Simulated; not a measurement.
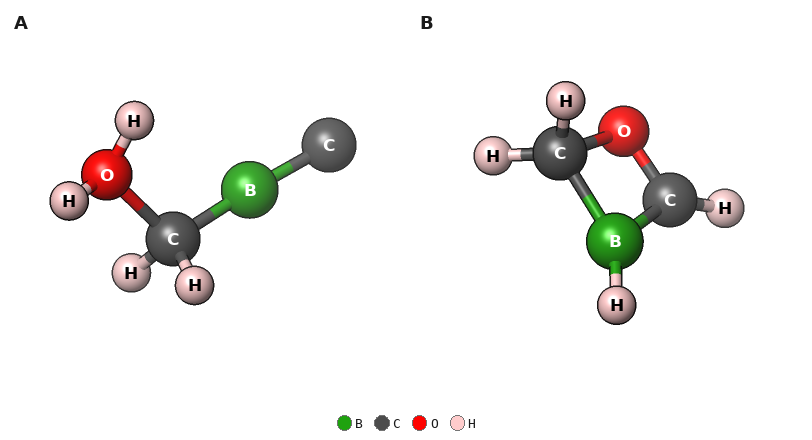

2 stationary structures of one formula. Charge +1, singlet. Geometries: PBE0-D4/def2-TZVP. Electronic energies: RHF-CCSD(T) (frozen core)/def2-TZVPP, without zero-point energy. No frequency run is at hand to confirm each as a minimum. Each is one conformer, not always the lowest.

Question: Which structure is the most stable?

Answer: B is lowest (Cs); A lies 463.3 kJ/mol above it.

Cost: of two timed runs behind this (CCSD(T)/def2-TZVPP), the shorter took 26 s of wall time and the longer 42 s, on 2 threads of Intel Xeon Platinum 8259CL. Shared hosts; development build.
